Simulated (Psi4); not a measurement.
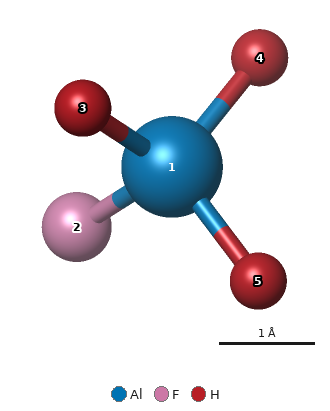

*The input geometry (ball-and-stick view, seen at a tilt; atoms are numbered from 1 in the order of the input). Sticks mark near contacts.*

## Run report: AlH3F (charge −1), polarizability calculation

AlH3F, charge −1, SMILES [H][Al-]([H])([H])[F], computed with mPW1K/6-31G**, RKS (Psi4 1.11).

The geometry comes from this level: GFN2-xTB.

The input (input.in):
```
memory 1.6 GB

molecule m {
  -1 1
  Al    -0.000570     0.000210    -0.037540
  F      0.011440    -0.019350     1.657940
  H      1.529880     0.011490    -0.550320
  H     -0.774560     1.332620    -0.519830
  H     -0.766190    -1.324970    -0.550240
  units angstrom
  symmetry c1
}

set globals {
  scf_type df
  dft_pruning_scheme robust
  guess modhuckel
  orbital_optimizer_package ooo
  maxiter 100
}

e, wfn = properties('mpw1k/6-31G**', properties=['dipole_polarizabilities'], return_wfn=True)
```

Run on 1 thread of AMD EPYC (Zen 3), 24 GiB of memory available, shared host.

Command:
```bash
psi4 -i input.in -o input.out -n 1
```

Log:
```
Psi4 1.11 release

   => Loading Basis Set <=

    Name: 6-31G**
    Role: ORBITAL
    Keyword: BASIS

         ---------------------------------------------------------
                                   SCF
                              RKS Reference
                        1 Threads,   1525 MiB Core
         ---------------------------------------------------------

  ==> Geometry <==

    Molecular point group: c1
    Full point group: C1

    Geometry (in Angstrom), charge = -1, multiplicity = 1:

       Center              X                  Y                   Z               Mass
    ------------   -----------------  -----------------  -----------------  -----------------
         AL          -0.004467834266     0.007202639074    -0.626320494699    26.981538530000
         F            0.007542165734    -0.012357360926     1.069159505301    18.998403162730
         H            1.525982165734     0.018482639074    -1.139100494699     1.007825032230
         H           -0.778457834266     1.339612639074    -1.108610494699     1.007825032230
         H           -0.770087834266    -1.317977360926    -1.139020494699     1.007825032230

  Running in c1 symmetry.

  Rotational constants: A =      2.36938  B =      0.42445  C =      0.42440 [cm^-1]
  Rotational constants: A =  71032.32643  B =  12724.68039  C =  12723.28798 [MHz]
  Nuclear repulsion =   55.225952683022818

  Charge       = -1
  Multiplicity = 1
  Electrons    = 26
  Nalpha       = 13
  Nbeta        = 13

  ==> Algorithm <==

  SCF Algorithm Type is DF.
  DIIS enabled.
  MOM disabled.
  Fractional occupation disabled.
  Guess Type is MODHUCKEL.
  Energy threshold   = 1.00e-06
  Density threshold  = 1.00e-06
  Integral threshold = 1.00e-12

  ==> Primary Basis <==

  Basis Set: 6-31G**
    Blend: 6-31G**
    Number of shells: 23
    Number of basis functions: 49
    Number of Cartesian functions: 49
    Spherical Harmonics?: false
    Max angular momentum: 2

  ==> DFT Potential <==

   => LibXC <=

    Version 7.1.2

   => Composite Functional: MPW1K <=

    mPW1K Hyb-GGA Exchange-Correlation Functional

    Deriv               =              1
    GGA                 =           TRUE
    Meta                =          FALSE

    Exchange Hybrid     =           TRUE
    MP2 Hybrid          =          FALSE

   => Exchange Functionals <=

    0.5720   mPW91 of Adamo & Barone

   => Exact (HF) Exchange <=

    0.4280               HF

   => Correlation Functionals <=

   => LibXC Density Thresholds  <==

    XC_HYB_GGA_XC_MPW1K:  1.00E-15

   => Molecular Quadrature <=

    Radial Scheme          =       TREUTLER
    Pruning Scheme         =         ROBUST
    Pruning Type           =         REGION
    Nuclear Scheme         =       TREUTLER

    Blocking Scheme        =         OCTREE
    BS radius alpha        =              1
    Pruning alpha          =              1
    Radial Points          =             75
    Spherical Points       =            302
    Total Points           =          75742
    Total Blocks           =            648
    Max Points             =            256
    Max Functions          =             49
    Weights Tolerance      =       1.00E-15

   => Loading Basis Set <=

    Name: (6-31G** AUX)
    Role: JKFIT
    Keyword: DF_BASIS_SCF

  ==> Integral Setup <==

  DFHelper Memory: AOs need 0.006 GiB; user supplied 1.026 GiB.
  SCF_SUBTYPE=INCORE selected. In-core MEM_DF algorithm will be used.
  Using in-core AOs.

  ==> MemDFJK: Density-Fitted J/K Matrices <==

    J tasked:                   Yes
    K tasked:                   Yes
    wK tasked:                   No
    Memory [MiB]:              1050
    Algorithm:                 Core
    Schwarz Cutoff:           1E-12
    Mask sparsity (%):       0.0833
    Fitting Condition:        1E-10

   => Auxiliary Basis Set <=

  Basis Set: (6-31G** AUX)
    Blend: CC-PVDZ-JKFIT
    Number of shells: 87
    Number of basis functions: 286
    Number of Cartesian functions: 286
    Spherical Harmonics?: false
    Max angular momentum: 3

  Cached 100.0% of DFT collocation blocks in 0.091 [GiB].

  Minimum eigenvalue in the overlap matrix is 7.1953965717E-03.
  Reciprocal condition number of the overlap matrix is 1.4069629826E-03.
    Using symmetric orthogonalization.

  ==> Pre-Iterations <==

   -------------------------------------------------------
    Irrep   Nso     Nmo     Nalpha   Nbeta   Ndocc  Nsocc
   -------------------------------------------------------
     A         49      49      13      13      13       0
   -------------------------------------------------------
    Total      49      49      13      13      13       0
   -------------------------------------------------------

  ==> Iterations <==

                           Total Energy        Delta E     RMS |[F,P]|

   @DF-RKS iter   1:  -343.82584347470186   -3.43826e+02   2.16955e-02 ODA
   @DF-RKS iter   2:  -344.07566600433319   -2.49823e-01   7.68708e-03 ADIIS+DIIS
   @DF-RKS iter   3:  -344.09672282288830   -2.10568e-02   6.14457e-03 EDIIS+DIIS
   @DF-RKS iter   4:  -344.12429666738217   -2.75738e-02   2.70363e-04 EDIIS+DIIS
   @DF-RKS iter   5:  -344.12438627982607   -8.96124e-05   4.41234e-05 DIIS
   @DF-RKS iter   6:  -344.12438910657022   -2.82674e-06   4.96479e-06 DIIS
   @DF-RKS iter   7:  -344.12438915568254   -4.91123e-08   1.95745e-06 DIIS
   @DF-RKS iter   8:  -344.12438915749931   -1.81677e-09   1.47338e-06 DIIS
   @DF-RKS iter   9:  -344.12438915917193   -1.67262e-09   5.50503e-08 Converged
  Energy and wave function converged.

  ==> Post-Iterations <==

   Electrons on quadrature grid:
      Ntotal   =   25.9999818438 ; deviation = -1.816e-05

    Orbital Energies [Eh]
    ---------------------

    Doubly Occupied:

       1A    -56.478248     2A    -24.866032     3A     -4.105118
       4A     -2.585616     5A     -2.584370     6A     -2.584367
       7A     -1.008888     8A     -0.288687     9A     -0.225397
      10A     -0.225391    11A     -0.200585    12A     -0.105889
      13A     -0.105776

    Virtual:

      14A      0.236399    15A      0.286679    16A      0.286780
      17A      0.329652    18A      0.404423    19A      0.459844
      20A      0.459947    21A      0.540246    22A      0.771784
      23A      0.771880    24A      0.855042    25A      0.855093
      26A      1.044933    27A      1.284413    28A      1.373402
      29A      1.373692    30A      1.565421    31A      1.614498
      32A      1.614532    33A      1.937351    34A      2.168233
      35A      2.168242    36A      2.221877    37A      2.221954
      38A      2.325231    39A      2.358390    40A      2.457710
      41A      2.477698    42A      2.478039    43A      2.567217
      44A      2.567385    45A      2.746332    46A      2.987112
      47A      2.987464    48A      3.043259    49A      4.435627

    Final Occupation by Irrep:
              A
    DOCC [    13 ]
    NA   [    13 ]
    NB   [    13 ]

  @DF-RKS Final Energy:  -344.12438915917181

   => Energetics <=

    Nuclear Repulsion Energy =             55.2259526830228182
    One-Electron Energy =                -595.2666327478544872
    Two-Electron Energy =                 213.7925737293622319
    DFT Exchange-Correlation Energy =     -17.8762828237023506
    Empirical Dispersion Energy =           0.0000000000000000
    VV10 Nonlocal Energy =                  0.0000000000000000
    Total Energy =                       -344.1243891591718125

Computation Completed

Properties will be evaluated at   0.000000,   0.000000,   0.000000 [a0]

Properties computed using the MPW1K density matrix

 Multipole Moments:

 ------------------------------------------------------------------------------------
     Multipole            Electronic (a.u.)      Nuclear  (a.u.)        Total (a.u.)
 ------------------------------------------------------------------------------------

 L = 1.  Multiply by 2.5417464519 to convert [e a0] to [Debye]
 Dipole X            :          0.0281864           -0.0241240            0.0040624
 Dipole Y            :         -0.0523426            0.0425868           -0.0097557
 Dipole Z            :          4.3543738           -3.6026917            0.7516820
 Magnitude           :                                                    0.7517563

 ------------------------------------------------------------------------------------

         ---------------------------------------------------------
                       CPSCF Linear Response Solver
         ---------------------------------------------------------

   ==> Requested Responses <==

    Dipole polarizabilities

   ==> Coupled-Perturbed RKS Solver <==

    Maxiter             =         100
    Convergence         =   1.000E-06
    Number of equations =           3
   -----------------------------------------------------
     Iter   Residual RMS      Max RMS  Remain  Time [s]
   -----------------------------------------------------
    Guess      2.134e+00    2.167e+00       3         1
        1      6.708e-01    1.096e+00       3         1
        2      1.031e-01    1.826e-01       3         1
        3      1.643e-02    1.930e-02       3         2
        4      3.179e-03    3.311e-03       3         2
        5      4.856e-04    4.932e-04       3         2
        6      4.759e-05    6.839e-05       3         3
        7      7.025e-06    1.175e-05       3         3
        8      7.821e-07    1.339e-06       1         3
        9      3.939e-07    1.751e-07       0         3
   -----------------------------------------------------

    Solver has converged.

   ==> Response Properties <==

    => Dipole polarizabilities <=

              X          Y          Z
    ----- ---------- ---------- ----------
      X     27.88401    0.00086   -0.03558
      Y      0.00086   27.89799    0.05732
      Z     -0.03558    0.05732   22.61640

	total time  =          5 seconds =       0.08 minutes

    Psi4 run time: 0:00:05.06
```

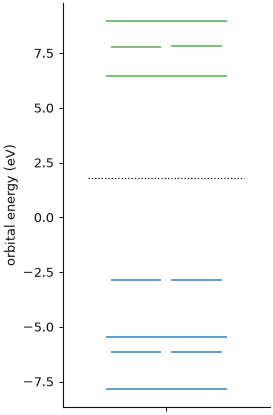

*Orbital energies near the frontier; the dotted line parts filled from empty levels, and levels within 0.02 eV of each other stand side by side.*

Highest filled −2.88 eV, lowest empty 6.43 eV, 9.31 eV apart.

Summary:

```tsv
quantity	value
outcome	converged
total energy	−344.124389 hartree
basis functions	49
HOMO	−2.88 eV
LUMO	6.43 eV
wall time	6.3 s
peak memory	0.26 GiB
```

Notes:

Settings chosen away from the usual ones: dft_pruning_scheme set to robust; guess set to modhuckel; orbital_optimizer_package set to ooo.
